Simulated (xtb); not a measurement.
# GFN2-xTB run of C2H7BOSi (SMILES B/C=C/O[SiH3])

Wanted: a structure relaxation of C2H7BOSi. 

The results are computed with xtb 6.7.1.

## Step 1: The molecule

C2H7BOSi has 12 atoms, charge 0, and is taken as a singlet. As SMILES, `B/C=C/O[SiH3]`. All atoms were displaced at random from a relaxed shape. The run starts from this shape.

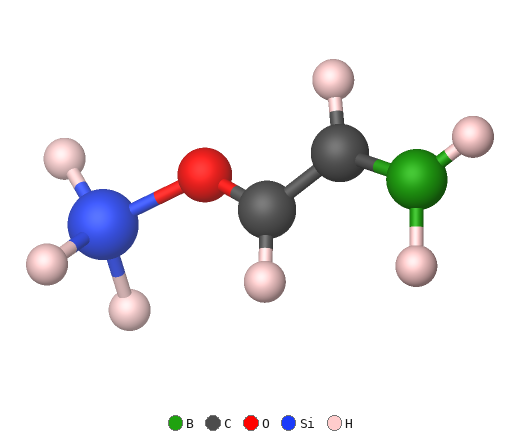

Viewed from a chosen angle; boron green, carbon dark grey, oxygen red, silicon blue, hydrogen pink.

## Step 2: A geometry optimisation at GFN2-xTB

File xtb.inp:

```
$opt
   hessian=old
$end
```

File start.xyz:

```xyz
12

B     -0.23011000     2.03682000     1.89012000
C     -0.43751000     0.62297000     1.27886000
C      0.01406000     0.20235000     0.04054000
O     -0.16065000    -1.03958000    -0.28864000
Si     0.38525000    -1.88029000    -1.68677000
H     -0.68310000     2.31235000     2.76790000
H      0.15984000     2.84476000     1.01252000
H     -0.79028000    -0.17521000     1.93020000
H      0.44569000     0.90471000    -0.64577000
H     -0.26668000    -1.23264000    -2.89630000
H      1.79475000    -1.67394000    -1.94434000
H     -0.03142000    -3.12315000    -1.50943000
```

The run is started by

```
xtb start.xyz -c 0 -o tight --input xtb.inp --gfn 2 > start.out
```

Output:

```text
* xtb version 6.7.1
[...]
          :  # basis functions                  33          :
[...]
          :  # electrons                        28          :
[...]
          :  Hamiltonian                  GFN2-xTB          :
[...]
          :  net charge                          0          :
          :  unpaired electrons                  0          :
[...]
   *** convergence criteria satisfied after 13 iterations ***
[...]
   *** GEOMETRY OPTIMIZATION CONVERGED AFTER 12 ITERATIONS ***
[...]
   *** convergence criteria satisfied after 3 iterations ***
[...]
         ::                     SUMMARY                     ::
         :::::::::::::::::::::::::::::::::::::::::::::::::::::
         :: total energy             -14.898431013753 Eh    ::
         :: gradient norm              0.000282723675 Eh/a0 ::
         :: HOMO-LUMO gap              3.468768832851 eV    ::
         ::.................................................::
         :: SCC energy               -15.074254252403 Eh    ::
         :: -> isotropic ES            0.047136921323 Eh    ::
         :: -> anisotropic ES          0.006662134032 Eh    ::
         :: -> anisotropic XC          0.002169613983 Eh    ::
         :: -> dispersion             -0.006555229576 Eh    ::
         :: repulsion energy           0.175823238650 Eh    ::
         :: add. restraining           0.000000000000 Eh    ::
         :: total charge              -0.000000000000 e     ::
         :::::::::::::::::::::::::::::::::::::::::::::::::::::
[...]
        14        2.0000           -0.3984977             -10.8437 (HOMO)
        15                         -0.2710228              -7.3749 (LUMO)
[...]
     #   Z          covCN         q      C6AA      α(0)
     1   5 B        2.786     0.219    18.024     7.097
     2   6 C        2.811    -0.144    31.679     9.222
     3   6 C        2.820     0.124    25.277     8.238
     4   8 O        1.625    -0.325    19.465     5.955
     5  14 Si       3.583     0.506    98.212    19.050
     6   1 H        0.939    -0.092     5.294     3.597
     7   1 H        0.939    -0.102     5.635     3.711
     8   1 H        0.925     0.045     2.381     2.413
     9   1 H        0.925     0.021     2.720     2.579
    10   1 H        0.918    -0.086     5.084     3.526
    11   1 H        0.918    -0.085     5.070     3.522
    12   1 H        0.921    -0.081     4.931     3.473
[...]
molecular dipole:
                 x           y           z       tot (Debye)
 q only:        0.193      -0.345      -0.613
   full:        0.194      -0.351      -0.624       1.885
molecular quadrupole (traceless):
[...]
          | TOTAL ENERGY              -14.898431013753 Eh   |
          | GRADIENT NORM               0.000282723675 Eh/α |
          | HOMO-LUMO GAP               3.468768832851 eV   |
           -------------------------------------------------
[...]
```

Standard error:

```text
normal termination of xtb
```

It also wrote xtbopt.xyz:

```text
12
 energy: -14.898431013753 gnorm: 0.000282723675 xtb: 6.7.1
B           -0.29806361434738        2.03809247644369        1.76722786168255
C           -0.39528684081211        0.59467343604147        1.28019425785220
C            0.01749353380098        0.20556071246414        0.06421736224384
O           -0.06605074707381       -1.05644637906082       -0.36180787201506
Si           0.37690758462980       -1.81522310400707       -1.73791211883005
H           -0.66511702826996        2.32380604946425        2.83973771916693
H            0.14789223283853        2.85797106837456        1.06104531115968
H           -0.80588918317871       -0.18945916054878        1.90633598500972
H            0.44373152531544        0.91694743627040       -0.63674053168835
H           -0.29718370641545       -1.20990425971617       -2.88773865999340
H            1.82516377748303       -1.71048604890882       -1.92256616750134
H           -0.08375753397037       -3.15638222681685       -1.42310314708673
```

Run time: 0.17 s. Hardware: 1 thread of Intel Xeon at 2.70GHz, shared host.

Step by step:

| step | energy from the first frame kept (eV) |
| --- | --- |
| 0 | 0.0000 |
| 1 | -0.9006 |
| 2 | -0.9941 |
| 3 | -1.0072 |
| 4 | -1.0156 |
| 5 | -1.0169 |
| 6 | -1.0174 |
| 7 | -1.0178 |
| 8 | -1.0180 |
| 9 | -1.0181 |
| 10 | -1.0181 |
| 11 | -1.0181 |

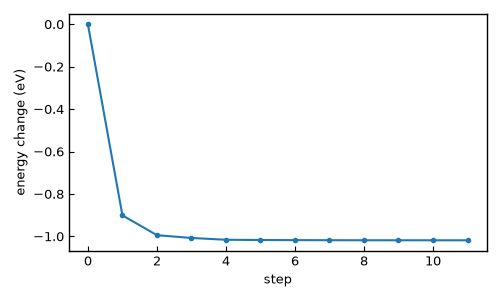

Energy along the run.

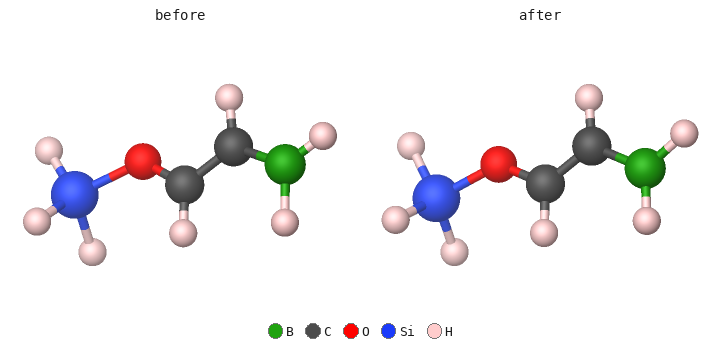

Before and after, at one scale.

After the run. Bond lengths: B1–C2 1.526 Å, C2–C3 1.342 Å, C3–O4 1.335 Å, O4–Si5 1.633 Å, B1–H6 1.169 Å, B1–H7 1.170 Å, C2–H8 1.084 Å, C3–H9 1.086 Å, Si5–H10 1.464 Å, Si5–H11 1.464 Å, Si5–H12 1.453 Å. Some angles: B1–C2–C3 122.9°, C2–C3–O4 123.0°, C3–O4–Si5 133.8°, B1–C2–H8 121.6°, C3–C2–H8 115.5°, C2–B1–H6 120.3°, C2–B1–H7 119.6°, C2–C3–H9 121.0°, O4–C3–H9 116.0°, O4–Si5–H10 110.2°.

## Step 3: Results

Level: GFN2-xTB.

```
                      quantity          value
       total energy at the end   -14.89843 Eh
                 dipole moment         1.89 D
                   HOMO energy      -10.84 eV
                   LUMO energy       -7.37 eV
                 HOMO–LUMO gap        3.47 eV
             dispersion energy  -17.21 kJ/mol
mean polarisability (D4 model)     72.4 bohr³
```

What this shows: At the final geometry: Bond lengths: B1–C2 1.526 Å, C2–C3 1.342 Å, C3–O4 1.335 Å, O4–Si5 1.633 Å, B1–H6 1.169 Å, B1–H7 1.170 Å, C2–H8 1.084 Å, C3–H9 1.086 Å, Si5–H10 1.464 Å, Si5–H11 1.464 Å, Si5–H12 1.453 Å. Some angles: B1–C2–C3 122.9°, C2–C3–O4 123.0°, C3–O4–Si5 133.8°, B1–C2–H8 121.6°, C3–C2–H8 115.5°, C2–B1–H6 120.3°, C2–B1–H7 119.6°, C2–C3–H9 121.0°, O4–C3–H9 116.0°, O4–Si5–H10 110.2°. The optimisation took 12 steps and changed the energy by -1.018 eV. Mulliken charges run from -0.32 on O4 to +0.51 on Si5.
